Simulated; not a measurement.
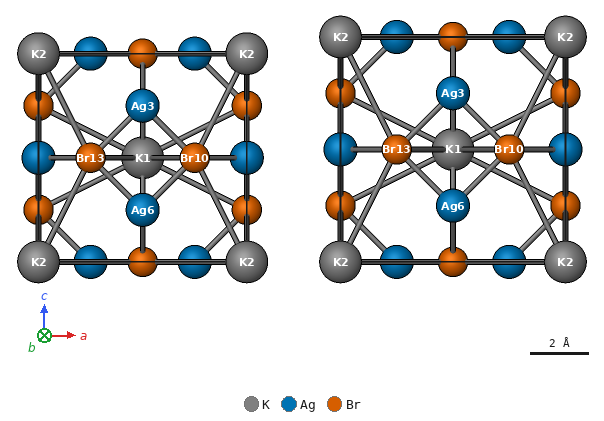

Two geometries of solid KAg3Br3 (a generated structure, set up in Pm-3n) (coarse preliminary run), drawn at one scale. One is the start of a relaxation, the other its converged end. A ball-and-stick model of the cell of the calculation, seen along the b axis.

The calculation used DFT PBE, scalar-relativistic, plane waves, PAW. Set-up: plane-wave cutoff 420 eV; k-point mesh 4 × 4 × 4; occupations gaussian; smearing width 0.1 eV; no spin polarisation; cell and atoms relaxed; force threshold 0.04 eV/Å; at most 70 steps.

### Which of the two is the end point?

The right one is the relaxed one. No atom moves by more than 0.005 Å relative to the cell. The volume changes by +25.9 %, with a = b = c 7.291 → 7.874 Å (+8.0 %). Near-neighbour distances that change, for instance: Br–K 4.076 → 4.402 Å, Ag–Br 2.578 → 2.784 Å. The space group stays Pm-3n (No. 223). Over 3 accepted moves (4 points after the start) the energy falls by 2.299 eV per cell of the calculation. All forces vanish by symmetry, so only the cell relaxes. Pressure: 9.00 GPa at the start and 0.15 GPa at the end. At 1 point the geometry stayed and the basis and grid were re-selected for the new cell (energy shift of 14.6 meV per cell of the calculation at most each time).

Run time: the PBE cell relaxation behind this (14 atoms in its input) took 4.7 min of wall time on one thread of Arm Neoverse N1, with a peak memory of 0.86 GiB. Launch command: `dft run input.yaml --threads 1 --pin off --max-ram 2560MiB --backend cpu --events-out ev --progress --plain --runs-dir out`. The host was shared, and the program was a development build.
